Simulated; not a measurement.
**Single-point calculation, with input and output: Ac2Si**

Ac2Si (Fm-3m, 3 atoms in the cell), computed with DFT PBE, scalar-relativistic, plane waves, PAW, no spin polarisation.

The structure was built on a prototype by a generator; it need not be a known phase. It belongs to a series of runs on one base structure; here: volume 38.970 Å³/atom.

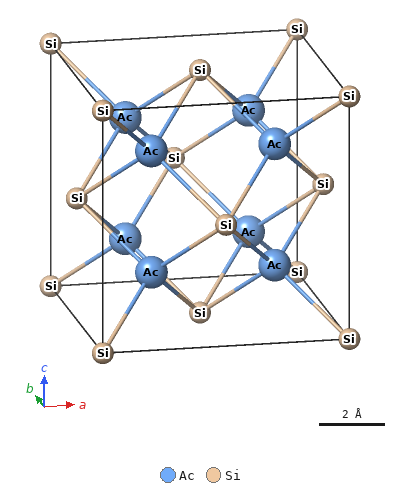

The input geometry (ball-and-stick view of the cell 4 times as large as that of the calculation, set on its symmetry axes, seen slightly off an axis). Near neighbours in the crystal (not all of them lie inside the picture): Ac has 4 Si at 3.36 Å; Si has 8 Ac at 3.36 Å.

Input file
```yaml
crystal:
  lattice:
    - [0.0, 3.8809657135, 3.8809657135]
    - [3.8809657135, 0.0, 3.8809657135]
    - [3.8809657135, 3.8809657135, 0.0]
  atoms:
    - { symbol: Ac, position: [0.25, 0.25, 0.25] }
    - { symbol: Ac, position: [0.75, 0.75, 0.75] }
    - { symbol: Si, position: [0.0, 0.0, 0.0] }
basis:
  ecutwfc: 600
  ecutrho_ratio: 5
kpoints:
  mp_grid: { grid: [4, 4, 4] }
hamiltonian:
  xc: pbe
scf:
  occupations: { method: gaussian, width: 0.05 }
output:
  forces: true
  stress: true
  eigenvalues: true
```

Run on 4 threads of Arm Neoverse N1, 98 GiB of memory available, shared host.

Command:
```bash
dft run input.yaml --threads 4 --pin off --max-ram 6144MiB --backend cpu --events-out ev --progress --plain --runs-dir out
```

Output
```
Engine: dft, aarch64-unknown-linux-gnu
Pseudopotentials: kind: paw
Pseudopotential: Ac, paw, valence charge 21, recommended cutoff 590 eV (normal), Ac.paw
Pseudopotential: Si, paw, valence charge 4, recommended cutoff 420 eV (normal), Si.paw
Functional definition: PBE
  parameter kappa = 0.804
  parameter beta = 0.06672455060314922
  exchange = pbe_x(kappa = kappa, mu = beta*pi^2/3)
  correlation = pbe_c(beta = beta)
Crystal: 3 atoms, lattice volume = 116.909 Å³
Basis set: ecut = 600 eV, 3839 PW (Γ), exchange–correlation on 100×100×100 points (8 copies of the dense FFT grid, shifted against one another)
Bands: 28, of which v1, the nominal top of the filled ones, is band 23 counted from 1 (22 counted from 0)
Symmetry: 48 space group operations
Space group: Fm-3m (ITA 225), of the structure as read, at distance tolerance 4.9e-5 Å
k-points: 8 of 64
Non-local potential: Ac, projectors of the file, l = 0: 3, l = 1: 3, l = 2: 3, l = 3: 3
Non-local potential: Si, projectors of the file, l = 0: 2, l = 1: 2, l = 2: 2
PAW form: soft (Blöchl's): semilocal exchange-correlation on the pseudo side does not see the compensation charge
PAW one-centre angular grid: Ac, 590 points (default); XC on 64 Gauss nodes
PAW one-centre angular grid: Si, 110 points (default); XC on 64 Gauss nodes
Initial density: superposition of atomic densities (chi_scale 0.1, normalization cell, long waves kept (reshape's long-wave potential 0.00 eV rms))
Initial wavefunctions: pseudopotential atomic-orbital guess
Functional: x = pbe(κ = 0.804, μ = 0.2195149727645171), c = pbe(β = 0.06672455060314922)
SCF iter   1: F=—  HF=-32706.020521 eV  |F-HF|=—  |Δ(HF+E_count)|=         —  Δρ=1.77e-2  dr2=9.51e-1  ethr=3.10e-3  ⟨swp⟩=9.2  Hψ=1165  notcnv=0
preconditioner: auto → Resta (q_TF=auto, 2.335 Å⁻¹)  ε∞=3.1  [insulator: Δε(μ)=0.103 eV  Ē_g=10.987 eV  σ=0.050 eV  W_gap=0.64  n_scr=26 (ndim 8)  ℏωp=16.1 eV  f_vac=0.000  D(μ)=9.50/eV (n_scr^D=112)  ε∞_Penn≈3.1]
SCF iter   2: F=—  HF=-32705.828081 eV  |F-HF|=—  |Δ(HF+E_count)|=   1.92e-1  Δρ=8.93e-3  dr2=1.43e-1  ethr=2.07e-3  ⟨swp⟩=3.0  Hψ=386  notcnv=0  defer=5
SCF iter   3: F=—  HF=-32705.813482 eV  |F-HF|=—  |Δ(HF+E_count)|=   1.46e-2  Δρ=3.26e-3  dr2=1.55e-2  ethr=3.11e-4  ⟨swp⟩=3.0  Hψ=301  notcnv=0  defer=5
SCF iter   4: F=—  HF=-32705.814045 eV  |F-HF|=—  |Δ(HF+E_count)|=   5.63e-4  Δρ=3.27e-4  dr2=1.32e-4  ethr=3.36e-5  ⟨swp⟩=2.0  Hψ=265  notcnv=0  defer=5
SCF iter   5: F=—  HF=-32705.814171 eV  |F-HF|=—  |Δ(HF+E_count)|=   1.26e-4  Δρ=8.38e-5  dr2=5.21e-6  ethr=2.87e-7  ⟨swp⟩=2.1  Hψ=311  notcnv=0  defer=5
SCF iter   6: F=—  HF=-32705.814248 eV  |F-HF|=—  |Δ(HF+E_count)|=   7.66e-5  Δρ=1.26e-5  dr2=1.10e-7  ethr=1.13e-8  ⟨swp⟩=3.1  Hψ=421  notcnv=0  defer=5
SCF iter   7: F=-32705.814248 eV  HF=-32705.814248 eV  |F-HF|=2.91e-9  |Δ(HF+E_count)|=   6.23e-8  Δρ=2.01e-6  dr2=4.61e-9  ethr=2.17e-10  ⟨swp⟩=10.9  Hψ=1321  notcnv=0
SCF 1 converged in 7 iterations: F = -32705.814248 eV  dr2 = 4.61e-9
  greatest PAW one-centre occupation: 0.994 electrons in one spin orbital (limit 2), on the Ac atom at site 1 (counted from 0), in its partial waves of l = 2
```

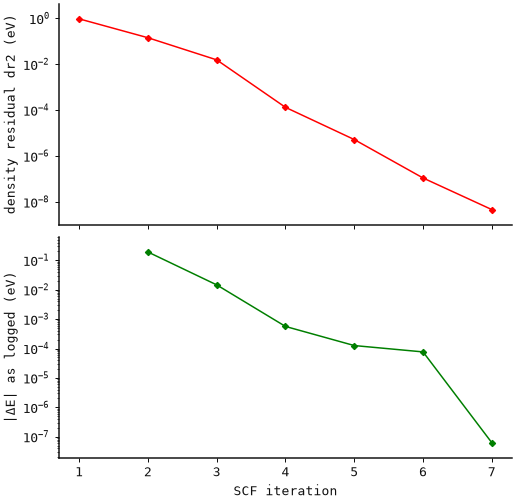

Convergence of the self-consistent field: density residual dr2 and size of the energy change against the SCF iteration. The residual falls at every step.

```
SCF converged after 7 iterations
Free energy (F): -32705.814248 eV
Harris-Foulkes:  -32705.814248 eV  (|F-HF|=2.91e-9)
Internal energy: -32705.803843 eV  (E = F + TS)
E sigma→0 (E₀):  -32705.809045 eV
Entropy (-TS):   -0.010405 eV (-3.468 meV/atom)
Fermi energy:    10.447853 eV
--- Per-component energies (eV) ---
  E_band       = -1365.149711
  E_kinetic    = 826.809152
  E_local      = -7397.309123  (includes V_loc(G=0)·N_el)
  E_nonlocal   = 1286.221807
  E_hartree    = 2641.654457
  E_xc         = -1288.309271
  E_vxc        = -488.172926  (∫ρ·V_xc dr)
  E_paw        = -23814.351700  (= ΣΔE_a)
  E_vpaw       = -876.005974  (= ΣTr[D̂ρ^β])
  E_aug_tail   = 0.001273  (compensation charges beyond the density's cutoff)
  E_ewald      = -4960.520438
  E_smearing   = -0.010405  (= −TS)
  E_closure    = -0.000000  (closes the sum)
  Σ components = -32705.814248   (vs F -32705.814248, Δ=0.00e0)
--- Forces (eV/Å), atoms counted from 1 ---
  atom   1  Ac     0.00000000    -0.00000000     0.00000000
  atom   2  Ac    -0.00000000    -0.00000000     0.00000000
  atom   3  Si    -0.00000000     0.00000000    -0.00000000
  max |Σ_I F_I| component: 3.70e-17 eV/Å
--- Stress (GPa, compression-positive) ---
       -3.116733      -0.000000       0.000000
       -0.000000      -3.116733      -0.000000
       -0.000000      -0.000000      -3.116733
  P = ⅓ Tr σ = -3.1167 GPa (-31.167 kbar)
--- Band table (eV; the first three rows and the last of 8) ---
  k-point 0: bands = ["-64.3595", "-64.3595", "-64.3588", "-64.3588", "-64.3559", "-64.3559", "-64.3559", "-64.3557", "-64.3557", "-64.3557", "-25.1486", "-25.0209", "-5.1296", "-5.1296", "-5.1296", "-4.4881", "-4.4881", "-4.4881", "3.1300", "8.2275", "8.2275", "8.2275", "9.9023", "9.9023", "10.0151", "13.9506", "13.9506", "13.9506"]
  k-point 1: bands = ["-64.3594", "-64.3594", "-64.3589", "-64.3589", "-64.3559", "-64.3559", "-64.3559", "-64.3557", "-64.3557", "-64.3557", "-25.1297", "-25.0394", "-5.0767", "-5.0497", "-5.0497", "-4.6427", "-4.5977", "-4.5977", "3.5182", "8.0123", "8.5808", "8.5808", "10.4368", "10.4368", "11.4953", "12.4016", "13.1583", "13.1583"]
  k-point 2: bands = ["-64.3591", "-64.3591", "-64.3591", "-64.3591", "-64.3558", "-64.3558", "-64.3558", "-64.3558", "-64.3558", "-64.3558", "-25.0843", "-25.0842", "-4.9364", "-4.8786", "-4.8469", "-4.8469", "-4.8300", "-4.8300", "3.8924", "8.4098", "9.0782", "9.0782", "11.3116", "11.3481", "11.3481", "11.5816", "12.4524", "12.4524"]
  k-point 7: bands = ["-64.3593", "-64.3593", "-64.3589", "-64.3589", "-64.3558", "-64.3558", "-64.3558", "-64.3558", "-64.3558", "-64.3558", "-25.0838", "-25.0838", "-5.3753", "-5.3252", "-4.8535", "-4.8535", "-4.3548", "-4.3472", "4.0062", "8.4230", "8.4230", "9.4327", "10.4415", "11.2623", "11.2623", "12.2942", "12.5569", "12.5569"]
```

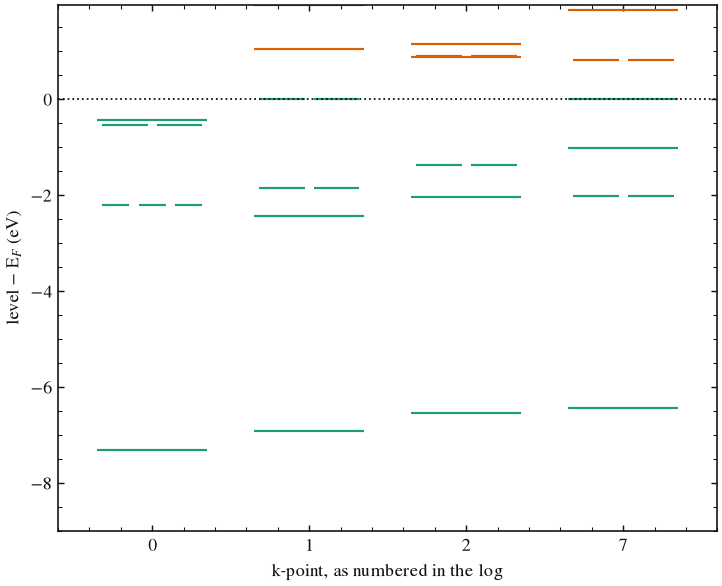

Kohn–Sham levels near the Fermi level (dotted) at the few k-points that the log prints; levels within 0.02 eV of each other stand side by side. The system is metallic on the full mesh.

Key numbers

```json
{"quantity": "outcome", "value": "converged"}
{"quantity": "space group (tolerance 0.01 Å)", "value": "Fm-3m (225)"}
{"quantity": "electrons treated", "value": "46"}
{"quantity": "free energy", "value": "−32705.8142 eV"}
{"quantity": "Fermi energy", "value": "10.448 eV"}
{"quantity": "gap on the k-point mesh", "value": "none (metallic)"}
{"quantity": "pressure", "value": "−3.12 GPa"}
{"quantity": "largest force (length of the vector)", "value": "under 0.001 eV/Å"}
{"quantity": "wall time", "value": "2.3 s (CPU time 7.4 s)"}
{"quantity": "peak memory", "value": "0.64 GiB"}
```

Spin–orbit coupling is left out, which matters for Ac.
